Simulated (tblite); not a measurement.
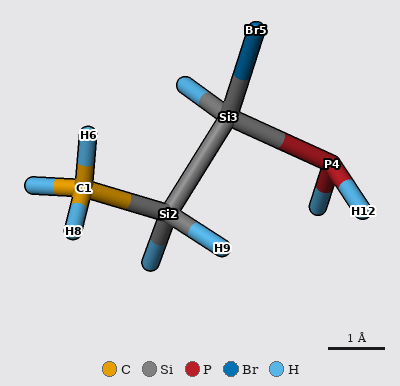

Starting structure of CH$_{8}$BrPSi$_{2}$. A stick model, seen at a tilt.

Theory: GFN2-xTB geometry optimisation, gas phase (tblite 0.8.0).

```xyz
13

C    -2.2563    0.1162   -0.4026
Si   -0.6584   -0.5069    0.2288
Si    1.1224    0.6629   -0.4837
P     2.8413   -0.2112    0.5827
Br    0.9424    2.8510    0.0385
H    -2.3017    1.2259   -0.4697
H    -2.5523   -0.3023   -1.3921
H    -3.0578   -0.1566    0.3344
H    -0.6201   -0.4206    1.7007
H    -0.4342   -1.8806   -0.2504
H     1.3287    0.4568   -1.9364
H     2.4460   -0.3113    1.9806
H     3.1958   -1.5231    0.0515
```

Question: Where does the relaxation end?

Answer: The atom that moves furthest after the best rigid fit is H7 (0.48 Å). By element the largest moves are H 0.48 Å, P 0.40 Å, Si 0.20 Å, Br 0.19 Å, C 0.06 Å. Near-neighbour distances that change, for instance: Si2–Si3 2.247 → 2.344 Å, P4–H12 1.456 → 1.383 Å, C1–Si2 1.828 → 1.894 Å, C1–H8 1.122 → 1.086 Å. Among the angles between lasting bonds that change: Si3–P4–H13 111.7° → 93.3°, H12–P4–H13 110.7° → 92.6°, Si2–Si3–P4 105.0° → 119.3°. Among other motions, groups turn about C1–Si2 by about 25°. Over 90 geometry steps the energy falls by 22.5 kcal/mol. The run took 1.2 s on 1 thread of Arm Neoverse N1, with other jobs on the host.

Final geometry:

```xyz
13

C    -2.2831    0.1676   -0.4143
Si   -0.7498   -0.6351    0.3556
Si    1.1554    0.4747   -0.4401
P     3.1585   -0.0409    0.4142
Br    0.9195    2.6770   -0.0373
H    -2.3364    1.2258   -0.1722
H    -2.2774    0.0802   -1.4977
H    -3.1936   -0.2997   -0.0508
H    -0.8248   -0.5563    1.8214
H    -0.6586   -2.0538   -0.0157
H     1.3732    0.4959   -1.8930
H     2.7179   -0.1399    1.7214
H     2.9950   -1.3953    0.1907
```

The end point in the same view:

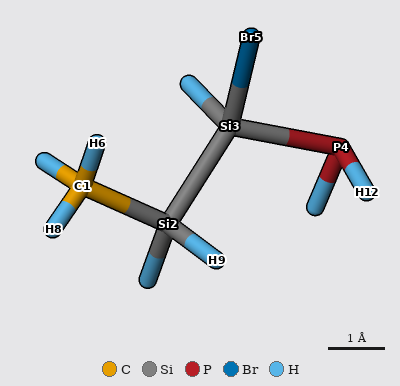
